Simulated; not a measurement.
# Lattice vibrations of Ge along high-symmetry lines

A single layer of Ge with a hexagonal cell, 0.7 Å from its lowest to its highest nuclei, a = 4.043 Å in the plane. Frequencies computed with PBE by linear response on a 3 × 3 × 1 mesh of wavevectors (a plane-wave cutoff of 420 eV and 12 × 12 × 1 k-points). The density of states beside it is slightly smoothed.

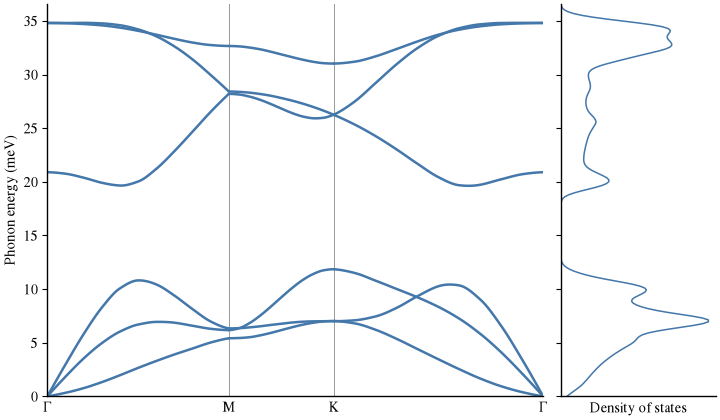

Six branches are drawn, three for each of the two atoms of the primitive cell. A gap from 11.9 to 19.7 meV parts the acoustic from the optical branches. Half of the modes lie below 11.9 meV, and the density of states is highest near 6.9 meV.

| point | frequencies (meV) |
| --- | --- |
| Γ | 0.0 (3×), 20.9, 34.8 (2×) |
| M | 5.4, 6.2, 6.3, 28.2, 28.4, 32.7 |
| K | 7.0 (2×), 11.9, 26.2 (2×), 31.0 |

Measured cost: 65 s on 8 threads of Arm Neoverse V2, shared host (DFPT phonons, PBE, Ge, 2 atoms, k-mesh 12×12×1, cutoff 420 eV, q-mesh 3×3×1).
